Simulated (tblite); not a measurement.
**Geometry relaxation of C₇H₈F (charge +1) (part 1 of 4)**

- system: C₇H₈F, charge +1, SMILES CC1=CC=CCC1=[F+]
- method: GFN2-xTB geometry optimisation, gas phase (tblite 0.8.0)

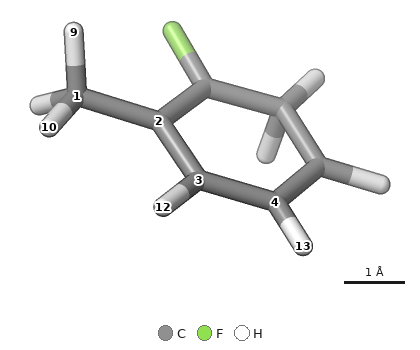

Fig. 1: The structure as given in the input (stick view, seen at a tilt; atoms are numbered from 1 in the order of the input). Bond lengths as drawn: C–C 1.38 to 1.47 Å, C–F 1.33 Å and C–H 1.03 to 1.11 Å.

Input file
```
{"job": {"kind": "relax", "xc": "GFN2-xTB", "basis": "xTB"}, "charge": 1, "multiplicity": 1}
C     -2.186600    -0.234900    -0.141500
C     -0.723400    -0.100500    -0.072400
C      0.161800    -1.220000    -0.100700
C      1.526400    -1.052200    -0.040100
C      2.083300     0.198100     0.133600
C      1.247000     1.319900     0.171000
C     -0.115100     1.152100     0.082300
F     -0.897700     2.230000     0.154100
H     -2.680000     0.170000     0.763600
H     -2.515800    -1.280900    -0.243400
H     -2.606300     0.335000    -0.999500
H     -0.300400    -2.215500    -0.215500
H      2.161200    -1.945700    -0.048100
H      3.177100     0.323900     0.180700
H      1.649800     2.348400     0.291500
H      1.356500     1.378200    -0.852600
```

The first line tells a small driver script what to run in tblite; the rest is the geometry in Å.

Hardware: 1 CPU thread, shared host.

Launch command:
```bash
OMP_NUM_THREADS=1 python <driver script> task.json out
```

Log
```
step      E/eV     max force
  0    -633.43613    4.011
  1    -633.83110    1.917
  2    -633.96611    1.544
  3    -634.14478    1.046
  4    -634.19281    0.963
  5    -634.25156    0.550
  6    -634.27748    0.499
  7    -634.30149    0.494
  8    -634.32539    0.462
  9    -634.34258    0.403
 10    -634.35767    0.315
 11    -634.37384    0.274
 12    -634.38890    0.253
 13    -634.39956    0.225
 14    -634.40616    0.181
 15    -634.41134    0.188
 16    -634.41735    0.193
 17    -634.42512    0.274
 18    -634.43365    0.301
 19    -634.44171    0.229
 20    -634.44874    0.227
 21    -634.45431    0.209
 22    -634.45802    0.227
 23    -634.46052    0.164
 24    -634.46277    0.125
 25    -634.46562    0.108
 26    -634.46813    0.108
 27    -634.47070    0.131
 28    -634.47276    0.119
 29    -634.47473    0.110
 30    -634.47673    0.110
 31    -634.47851    0.095
 32    -634.47988    0.082
 33    -634.48092    0.067
 34    -634.48178    0.072
 35    -634.48254    0.068
 36    -634.48309    0.069
 37    -634.48346    0.048
 38    -634.48374    0.039
 39    -634.48392    0.032
 40    -634.48401    0.019
 41    -634.48406    0.013
 42    -634.48409    0.012
 43    -634.48412    0.016
 44    -634.48414    0.013
 45    -634.48415    0.008
 46    -634.45275    0.832
 47    -634.47552    0.405
 48    -634.48326    0.254
 49    -634.48430    0.146
 50    -634.48489    0.054
 51    -634.48497    0.027
 52    -634.48502    0.010
```

Trajectory as extended XYZ (Å, eV, eV/Å), 51 of the 53 frames kept, from step=0 to step=52
```
16
Properties=species:S:1:pos:R:3:forces:R:3 step=0 energy=-633.43613
C    -2.1866   -0.2349   -0.1415   -1.1070  -0.0880  -0.1740
C    -0.7234   -0.1005   -0.0724    0.8520  -0.5120   0.2570
C     0.1618   -1.2200   -0.1007   -1.6410   0.3990  -0.2600
C     1.5264   -1.0522   -0.0401    0.9400  -0.6260   0.4610
C     2.0833    0.1981    0.1336    1.9560  -1.9860   0.4350
C     1.2470    1.3199    0.1710    1.6460   2.5760   1.1600
C    -0.1151    1.1521    0.0823   -3.9140  -0.5490   0.6830
F    -0.8977    2.2300    0.1541    0.3350  -0.3230  -0.0930
H    -2.6800    0.1700    0.7636    0.3400  -0.0780  -0.4090
H    -2.5158   -1.2809   -0.2434    0.2870   0.4140   0.0070
H    -2.6063    0.3350   -0.9995    0.3060  -0.2630   0.5050
H    -0.3004   -2.2155   -0.2155    0.4270   0.6140   0.1110
H     2.1612   -1.9457   -0.0481   -0.2000   0.4600  -0.0940
H     3.1771    0.3239    0.1807   -0.6420  -0.0970   0.0400
H     1.6498    2.3484    0.2915   -0.1410  -0.2840   1.2470
H     1.3565    1.3782   -0.8526    0.5570   0.3420  -3.8750
16
Properties=species:S:1:pos:R:3:forces:R:3 step=1 energy=-633.83110
C    -2.2024   -0.2361   -0.1440   -0.1140  -0.0850  -0.0190
C    -0.7112   -0.1078   -0.0687   -1.0760  -0.5180   0.0830
C     0.1384   -1.2142   -0.1045    0.5970   0.1470  -0.0550
C     1.5398   -1.0611   -0.0335   -0.5790  -0.2070   0.3130
C     2.1112    0.1697    0.1398   -0.2540   0.0310   0.4960
C     1.2705    1.3567    0.1875   -0.5290  -0.8560  -1.6320
C    -0.1710    1.1442    0.0921    0.9570   0.3490   0.8270
F    -0.8929    2.2254    0.1527   -0.4960   0.2320  -0.0360
H    -2.6752    0.1689    0.7578    0.1540  -0.0130  -0.1550
H    -2.5117   -1.2750   -0.2433    0.0790   0.0830  -0.0320
H    -2.6019    0.3312   -0.9922    0.1210  -0.0880   0.1600
H    -0.2943   -2.2067   -0.2140    0.1450   0.2530   0.0410
H     2.1583   -1.9391   -0.0495    0.1120  -0.1510  -0.1020
H     3.1679    0.3225    0.1813    0.4200  -0.1170   0.0980
H     1.6478    2.3443    0.3093    0.2930   0.7490   1.3610
H     1.3645    1.3831   -0.9080    0.1680   0.1920  -1.3480
16
Properties=species:S:1:pos:R:3:forces:R:3 step=2 energy=-633.96611
C    -2.2069   -0.2375   -0.1447   -0.0070  -0.1240   0.0340
C    -0.7234   -0.1162   -0.0669   -0.3840   0.2070   0.2100
C     0.1420   -1.2112   -0.1059    0.1230   0.0650  -0.0220
C     1.5345   -1.0656   -0.0281   -0.1080   0.0060   0.3190
C     2.1131    0.1648    0.1477   -0.3390   0.0270   0.3320
C     1.2678    1.3521    0.1686   -0.0590  -0.1880  -1.5310
C    -0.1687    1.1475    0.1051    0.3730  -0.2100   0.4860
F    -0.8987    2.2277    0.1520   -0.3470   0.1060   0.0120
H    -2.6722    0.1685    0.7546    0.0480   0.0330  -0.0310
H    -2.5098   -1.2728   -0.2437   -0.0240  -0.0810  -0.0480
H    -2.5994    0.3293   -0.9887    0.0340   0.0050   0.0100
H    -0.2912   -2.2016   -0.2131    0.1270   0.1610   0.0040
H     2.1593   -1.9399   -0.0511    0.0590  -0.1660  -0.0710
H     3.1718    0.3207    0.1827    0.3220  -0.1380   0.1100
H     1.6513    2.3537    0.3310    0.0430   0.0680   1.0940
H     1.3683    1.3866   -0.9367    0.1390   0.2280  -0.9090
16
Properties=species:S:1:pos:R:3:forces:R:3 step=3 energy=-634.14478
C    -2.2160   -0.2436   -0.1449    0.1650  -0.0070   0.1020
C    -0.7448   -0.1183   -0.0565    0.5130   0.3640   0.2990
C     0.1428   -1.2043   -0.1091   -0.2380   0.2200   0.1350
C     1.5299   -1.0721   -0.0095    0.1880   0.0120   0.2200
C     2.1107    0.1528    0.1688    0.0840   0.4610  -0.0900
C     1.2703    1.3522    0.1006    0.2700   0.4480  -0.6220
C    -0.1696    1.1403    0.1375   -0.1580   0.1760  -0.2550
F    -0.9151    2.2322    0.1514    0.1350  -0.4390   0.1320
H    -2.6663    0.1690    0.7488   -0.1830   0.0870   0.1900
H    -2.5079   -1.2720   -0.2458   -0.1730  -0.3710  -0.0650
H    -2.5946    0.3267   -0.9830   -0.0970   0.1180  -0.1960
H    -0.2819   -2.1886   -0.2117   -0.0270  -0.1530  -0.1050
H     2.1615   -1.9447   -0.0556   -0.0670  -0.1250   0.0420
H     3.1844    0.3135    0.1882   -0.1730  -0.2160   0.1450
H     1.6555    2.3633    0.3959   -0.3240  -0.9450   0.3100
H     1.3791    1.3996   -1.0122    0.0850   0.3690  -0.2430
16
Properties=species:S:1:pos:R:3:forces:R:3 step=4 energy=-634.19281
C    -2.2163   -0.2452   -0.1435    0.1050  -0.0300   0.0830
C    -0.7451   -0.1165   -0.0494    0.4460   0.4550   0.2630
C     0.1411   -1.1984   -0.1079   -0.1180  -0.0390   0.1580
C     1.5296   -1.0747   -0.0010    0.2810   0.3340   0.1970
C     2.1122    0.1571    0.1737   -0.1010   0.1160  -0.2650
C     1.2733    1.3567    0.0722    0.1810   0.3760  -0.2150
C    -0.1703    1.1440    0.1435   -0.0060  -0.0550  -0.4560
F    -0.9178    2.2266    0.1532    0.0460  -0.2300   0.1600
H    -2.6672    0.1704    0.7498   -0.1920   0.0520   0.1590
H    -2.5097   -1.2770   -0.2474   -0.1240  -0.2260  -0.0380
H    -2.5945    0.3274   -0.9840   -0.0570   0.0640  -0.1260
H    -0.2798   -2.1871   -0.2129   -0.0240  -0.0650  -0.1100
H     2.1612   -1.9479   -0.0562   -0.0960  -0.0920   0.0920
H     3.1852    0.3082    0.1920   -0.1180  -0.1670   0.1530
H     1.6524    2.3535    0.4195   -0.2990  -0.9120   0.0830
H     1.3836    1.4090   -1.0387    0.0760   0.4190  -0.1380
16
Properties=species:S:1:pos:R:3:forces:R:3 step=5 energy=-634.25156
C    -2.2149   -0.2478   -0.1403   -0.0170   0.0190   0.0700
C    -0.7399   -0.1066   -0.0354    0.1620  -0.0050   0.0740
C     0.1402   -1.1936   -0.1027    0.0540  -0.0680   0.1840
C     1.5336   -1.0690    0.0139    0.1070   0.0230   0.0350
C     2.1099    0.1632    0.1733    0.0240   0.0590  -0.3600
C     1.2776    1.3660    0.0332    0.0510  -0.0120   0.1400
C    -0.1655    1.1487    0.1408    0.0730  -0.0950  -0.5370
F    -0.9219    2.2169    0.1590   -0.0380   0.0540   0.1560
H    -2.6724    0.1728    0.7539   -0.1380  -0.0460   0.0140
H    -2.5140   -1.2868   -0.2499    0.0160   0.0770   0.0200
H    -2.5950    0.3290   -0.9869    0.0490  -0.0680   0.0620
H    -0.2777   -2.1859   -0.2167   -0.0070   0.0500  -0.0840
H     2.1588   -1.9539   -0.0547   -0.1730   0.1180   0.1820
H     3.1848    0.2982    0.2002   -0.1150  -0.0820   0.1330
H     1.6433    2.3243    0.4506   -0.1330  -0.5070  -0.0820
H     1.3908    1.4304   -1.0754    0.0850   0.4820  -0.0070
16
Properties=species:S:1:pos:R:3:forces:R:3 step=6 energy=-634.27748
C    -2.2138   -0.2481   -0.1373   -0.0230   0.0180   0.0650
C    -0.7342   -0.1032   -0.0282   -0.1090  -0.1550  -0.0520
C     0.1414   -1.1919   -0.0967    0.1340  -0.1450   0.1330
C     1.5365   -1.0672    0.0205   -0.0180   0.1270  -0.0230
C     2.1099    0.1697    0.1660   -0.0350  -0.2460  -0.3200
C     1.2799    1.3687    0.0189   -0.0650  -0.2510   0.0500
C    -0.1608    1.1507    0.1288   -0.0150  -0.0840  -0.4010
F    -0.9238    2.2128    0.1646   -0.0190   0.1190   0.1060
H    -2.6776    0.1731    0.7563   -0.0880  -0.0830  -0.0500
H    -2.5158   -1.2902   -0.2507    0.0830   0.2010   0.0510
H    -2.5946    0.3287   -0.9875    0.0990  -0.1090   0.1370
H    -0.2774   -2.1852   -0.2201    0.0170   0.1190  -0.0350
H     2.1544   -1.9542   -0.0504   -0.0970   0.0880   0.2040
H     3.1819    0.2922    0.2062    0.0050  -0.0070   0.1000
H     1.6367    2.3015    0.4613    0.0290  -0.0800   0.0040
H     1.3952    1.4487   -1.0888    0.1000   0.4880   0.0320
16
Properties=species:S:1:pos:R:3:forces:R:3 step=7 energy=-634.30149
C    -2.2129   -0.2483   -0.1330   -0.0180   0.0060   0.0580
C    -0.7312   -0.1027   -0.0219   -0.2190  -0.2510  -0.1590
C     0.1444   -1.1925   -0.0885    0.0390  -0.0420   0.0470
C     1.5387   -1.0629    0.0271   -0.1310  -0.1410  -0.1030
C     2.1092    0.1706    0.1537    0.0660  -0.1720  -0.2120
C     1.2813    1.3669    0.0022   -0.1280  -0.2870  -0.0360
C    -0.1583    1.1516    0.1108   -0.0940  -0.0850  -0.2140
F    -0.9255    2.2101    0.1719    0.0360   0.1160   0.0300
H    -2.6842    0.1719    0.7578   -0.0510  -0.0890  -0.0580
H    -2.5161   -1.2901   -0.2505    0.1040   0.2070   0.0720
H    -2.5923    0.3264   -0.9856    0.1130  -0.0990   0.1460
H    -0.2764   -2.1822   -0.2240    0.0220   0.0770   0.0200
H     2.1488   -1.9537   -0.0425   -0.0300   0.0630   0.2230
H     3.1797    0.2860    0.2141    0.0520   0.0420   0.0440
H     1.6310    2.2783    0.4745    0.1250   0.1820   0.0490
H     1.4019    1.4764   -1.1032    0.1140   0.4710   0.0950
16
Properties=species:S:1:pos:R:3:forces:R:3 step=8 energy=-634.32539
C    -2.2121   -0.2485   -0.1272   -0.0130  -0.0080   0.0430
C    -0.7308   -0.1061   -0.0184   -0.2580  -0.1480  -0.2140
C     0.1467   -1.1932   -0.0790   -0.0580  -0.0180  -0.0900
C     1.5390   -1.0627    0.0317   -0.1700  -0.1130  -0.1300
C     2.1107    0.1697    0.1361    0.0190  -0.1950  -0.0910
C     1.2809    1.3610   -0.0161   -0.1010  -0.1090  -0.0910
C    -0.1586    1.1500    0.0868   -0.1360  -0.0540   0.0280
F    -0.9261    2.2090    0.1803    0.1180   0.0290  -0.0750
H    -2.6927    0.1689    0.7586   -0.0190  -0.0640  -0.0170
H    -2.5147   -1.2865   -0.2489    0.0720   0.0850   0.0780
H    -2.5878    0.3223   -0.9810    0.0860  -0.0400   0.0910
H    -0.2751   -2.1781   -0.2277    0.0040  -0.0170   0.0830
H     2.1421   -1.9518   -0.0292    0.0950  -0.0960   0.2170
H     3.1779    0.2802    0.2234    0.1120   0.0810  -0.0300
H     1.6269    2.2556    0.4890    0.1310   0.2500   0.0410
H     1.4114    1.5162   -1.1157    0.1180   0.4180   0.1570
16
Properties=species:S:1:pos:R:3:forces:R:3 step=9 energy=-634.34258
C    -2.2118   -0.2486   -0.1219   -0.0550  -0.0280   0.0150
C    -0.7342   -0.1106   -0.0202   -0.1240  -0.0040  -0.1900
C     0.1470   -1.1948   -0.0737   -0.1720   0.0220  -0.1940
C     1.5366   -1.0639    0.0321   -0.0890  -0.1790  -0.1230
C     2.1118    0.1650    0.1202    0.0170  -0.0280   0.0120
C     1.2794    1.3557   -0.0287   -0.0300   0.0380  -0.0950
C    -0.1618    1.1471    0.0682   -0.0470  -0.0550   0.1850
F    -0.9237    2.2088    0.1850    0.1190  -0.0120  -0.1460
H    -2.6996    0.1654    0.7591   -0.0020  -0.0250   0.0420
H    -2.5123   -1.2823   -0.2460    0.0140  -0.0710   0.0690
H    -2.5828    0.3186   -0.9760    0.0280   0.0290   0.0100
H    -0.2744   -2.1758   -0.2288   -0.0280  -0.1230   0.1210
H     2.1389   -1.9523   -0.0147    0.1210  -0.1610   0.1980
H     3.1783    0.2777    0.2295    0.0630   0.0720  -0.0960
H     1.6258    2.2421    0.4982    0.0790   0.1780   0.0200
H     1.4206    1.5540   -1.1196    0.1080   0.3490   0.1710
16
Properties=species:S:1:pos:R:3:forces:R:3 step=10 energy=-634.35767
C    -2.2129   -0.2491   -0.1174   -0.0830  -0.0370  -0.0170
C    -0.7389   -0.1144   -0.0261    0.0000   0.1060  -0.1150
C     0.1437   -1.1964   -0.0733   -0.1270   0.0050  -0.2480
C     1.5335   -1.0683    0.0291   -0.0050  -0.0790  -0.0830
C     2.1131    0.1604    0.1065   -0.0450   0.0220   0.0760
C     1.2775    1.3516   -0.0372    0.0650   0.1390  -0.0600
C    -0.1650    1.1429    0.0554    0.0620   0.0060   0.2520
F    -0.9192    2.2092    0.1859    0.0920  -0.0480  -0.1820
H    -2.7054    0.1619    0.7604    0.0120   0.0120   0.0900
H    -2.5099   -1.2798   -0.2421   -0.0470  -0.2010   0.0510
H    -2.5783    0.3160   -0.9716   -0.0470   0.0800  -0.0630
H    -0.2746   -2.1767   -0.2272   -0.0680  -0.1940   0.1340
H     2.1384   -1.9553    0.0015    0.0980  -0.1850   0.1620
H     3.1793    0.2775    0.2322   -0.0070   0.0430  -0.1470
H     1.6266    2.2350    0.5032    0.0090   0.0590   0.0160
H     1.4299    1.5915   -1.1163    0.0870   0.2720   0.1320
16
Properties=species:S:1:pos:R:3:forces:R:3 step=11 energy=-634.37384
C    -2.2159   -0.2504   -0.1134   -0.0910  -0.0490  -0.0540
C    -0.7442   -0.1169   -0.0352    0.1450   0.1450  -0.0070
C     0.1387   -1.1987   -0.0783   -0.0520  -0.0340  -0.2470
C     1.5300   -1.0738    0.0237    0.0930  -0.0420  -0.0250
C     2.1131    0.1551    0.0936   -0.0610   0.1020   0.1050
C     1.2767    1.3493   -0.0454    0.1510   0.1780   0.0020
C    -0.1667    1.1388    0.0471    0.1700   0.0380   0.2120
F    -0.9127    2.2092    0.1827    0.0240  -0.0300  -0.1800
H    -2.7109    0.1583    0.7633    0.0340   0.0350   0.1060
H    -2.5082   -1.2809   -0.2368   -0.0920  -0.2490   0.0300
H    -2.5745    0.3149   -0.9681   -0.1300   0.0970  -0.1060
H    -0.2765   -2.1815   -0.2226   -0.0910  -0.1940   0.1280
H     2.1398   -1.9619    0.0219    0.0000  -0.1040   0.1110
H     3.1802    0.2786    0.2316   -0.1040  -0.0050  -0.1860
H     1.6280    2.2302    0.5076   -0.0530  -0.0670   0.0350
H     1.4412    1.6358   -1.1090    0.0570   0.1780   0.0750
16
Properties=species:S:1:pos:R:3:forces:R:3 step=12 energy=-634.38890
C    -2.2207   -0.2526   -0.1105   -0.0400  -0.0420  -0.0770
C    -0.7476   -0.1174   -0.0443    0.2030   0.0980   0.0820
C     0.1334   -1.2018   -0.0881    0.0660  -0.0790  -0.1730
C     1.5278   -1.0804    0.0178    0.1090   0.0590   0.0340
C     2.1119    0.1513    0.0831   -0.0770   0.0740   0.0800
C     1.2783    1.3495   -0.0538    0.1810   0.1660   0.0590
C    -0.1647    1.1358    0.0434    0.1820   0.0590   0.0890
F    -0.9061    2.2091    0.1760   -0.0280  -0.0050  -0.1520
H    -2.7154    0.1554    0.7680    0.0710   0.0300   0.0670
H    -2.5081   -1.2863   -0.2309   -0.1010  -0.1860   0.0130
H    -2.5734    0.3154   -0.9664   -0.1870   0.0610  -0.0890
H    -0.2801   -2.1897   -0.2154   -0.0890  -0.1210   0.0990
H     2.1410   -1.9702    0.0441   -0.0910  -0.0030   0.0500
H     3.1792    0.2797    0.2271   -0.1470  -0.0460  -0.1990
H     1.6289    2.2254    0.5133   -0.0760  -0.1420   0.0770
H     1.4534    1.6828   -1.1006    0.0230   0.0760   0.0400
16
Properties=species:S:1:pos:R:3:forces:R:3 step=14 energy=-634.40616
C    -2.2258   -0.2569   -0.1109    0.0840  -0.0060  -0.0470
C    -0.7439   -0.1160   -0.0501    0.0760  -0.0470   0.0480
C     0.1316   -1.2083   -0.1050    0.0680  -0.0400   0.0450
C     1.5281   -1.0849    0.0144   -0.0110   0.0740   0.0590
C     2.1074    0.1504    0.0751   -0.0210   0.0020  -0.0220
C     1.2865    1.3556   -0.0640    0.0230   0.0300   0.0830
C    -0.1548    1.1361    0.0424    0.0030   0.0030  -0.1100
F    -0.9004    2.2085    0.1616   -0.0280   0.0120  -0.1000
H    -2.7157    0.1529    0.7748    0.1330  -0.0230  -0.0580
H    -2.5124   -1.2986   -0.2240   -0.0280   0.0610   0.0000
H    -2.5814    0.3173   -0.9674   -0.1480  -0.0640   0.0350
H    -0.2874   -2.2021   -0.2032   -0.0220   0.0460   0.0280
H     2.1376   -1.9786    0.0703   -0.1030   0.0900  -0.0120
H     3.1726    0.2778    0.2128   -0.0320  -0.0540  -0.1560
H     1.6273    2.2144    0.5282    0.0000  -0.0620   0.1700
H     1.4684    1.7384   -1.0920    0.0080  -0.0210   0.0380
16
Properties=species:S:1:pos:R:3:forces:R:3 step=15 energy=-634.41134
C    -2.2248   -0.2583   -0.1123    0.0940   0.0040  -0.0220
C    -0.7399   -0.1163   -0.0492   -0.0240  -0.0570  -0.0300
C     0.1333   -1.2108   -0.1083   -0.0020   0.0070   0.1160
C     1.5284   -1.0838    0.0160   -0.0600   0.0310   0.0390
C     2.1055    0.1514    0.0729    0.0080  -0.0080  -0.0470
C     1.2900    1.3587   -0.0662   -0.0580  -0.0170   0.0520
C    -0.1510    1.1370    0.0393   -0.0690  -0.0220  -0.1190
F    -0.9001    2.2080    0.1551   -0.0110   0.0010  -0.0970
H    -2.7124    0.1520    0.7755    0.1390  -0.0310  -0.0730
H    -2.5148   -1.3013   -0.2224    0.0120   0.1160  -0.0020
H    -2.5881    0.3165   -0.9672   -0.0910  -0.0930   0.0700
H    -0.2900   -2.2044   -0.1994    0.0080   0.0730   0.0080
H     2.1335   -1.9785    0.0766   -0.0460   0.0680  -0.0160
H     3.1694    0.2752    0.2048    0.0510  -0.0370  -0.1310
H     1.6262    2.2080    0.5381    0.0340  -0.0030   0.1850
H     1.4727    1.7528   -1.0904    0.0160  -0.0320   0.0670
16
Properties=species:S:1:pos:R:3:forces:R:3 step=16 energy=-634.41735
C    -2.2219   -0.2599   -0.1143    0.0660   0.0120   0.0000
C    -0.7356   -0.1175   -0.0491   -0.1190  -0.0310  -0.1200
C     0.1348   -1.2137   -0.1097   -0.0710   0.0590   0.1690
C     1.5277   -1.0822    0.0184   -0.0910  -0.0080   0.0170
C     2.1035    0.1526    0.0687    0.0330  -0.0150  -0.0570
C     1.2928    1.3620   -0.0677   -0.1110  -0.0450   0.0150
C    -0.1480    1.1375    0.0327   -0.1140  -0.0300  -0.0930
F    -0.8998    2.2075    0.1457   -0.0030  -0.0130  -0.0990
H    -2.7059    0.1502    0.7750    0.1280  -0.0210  -0.0480
H    -2.5173   -1.3022   -0.2205    0.0490   0.1190  -0.0070
H    -2.5975    0.3136   -0.9656   -0.0240  -0.0970   0.0770
H    -0.2930   -2.2059   -0.1947    0.0310   0.0710  -0.0040
H     2.1278   -1.9771    0.0843    0.0300   0.0210  -0.0200
H     3.1667    0.2714    0.1930    0.1260  -0.0150  -0.1070
H     1.6253    2.1997    0.5532    0.0450   0.0290   0.1740
H     1.4783    1.7702   -1.0865    0.0240  -0.0380   0.1020
```

The GFN2-xTB geometry optimisation behind this (16 atoms in its input) took 0.54 s of wall time on one thread of Arm Neoverse V1. The machine was shared with other jobs.
